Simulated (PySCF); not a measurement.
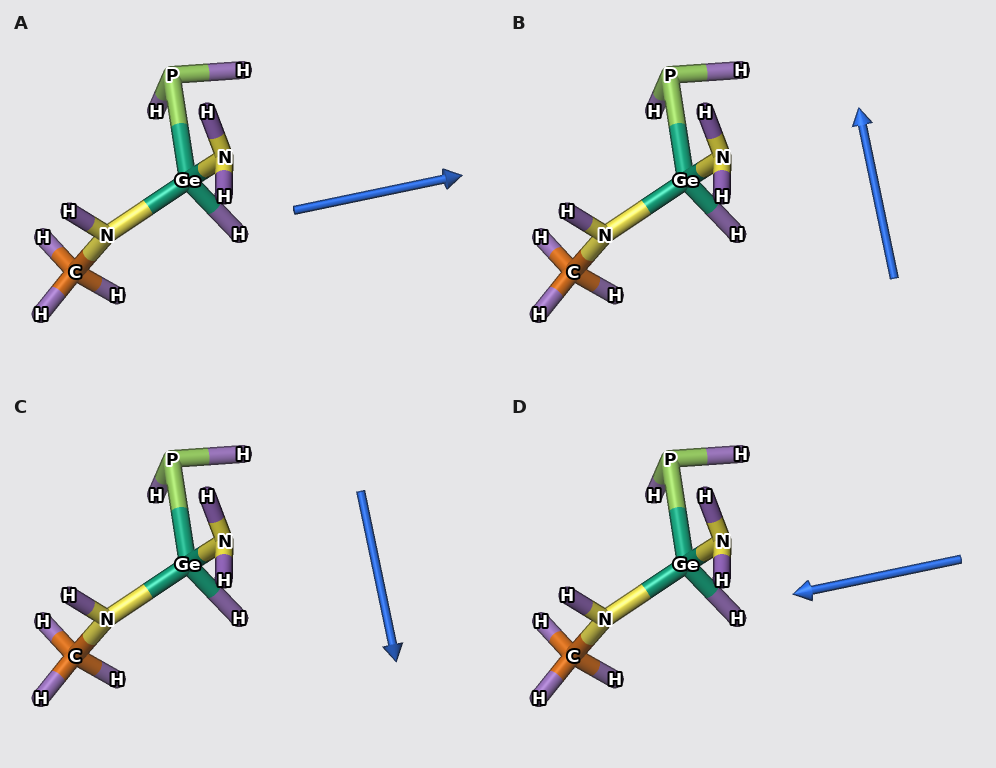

The same molecule four times, each with an arrow. Computed geometry: GFN2-xTB optimisation. No frequency run is at hand to confirm it as a minimum. Properties computed with B3LYP/pcJ-1 (pcSseg-1 on Ge), gas phase (PySCF 2.14.0).

> Which arrow points along the dipole moment, from the negative to the positive end?

D. The dipole moment is 1.25 D.

The geometry is semi-empirical. Around Ge, P such bond lengths and angles can be off by a tenth of an ångström or more and by several degrees, and values that hang on the shape move with them.

Run time: the PySCF run behind this (14 atoms in its input) took 2 min on one thread of Arm Neoverse N1, with a peak memory of 0.99 GiB. The host was shared with other jobs.
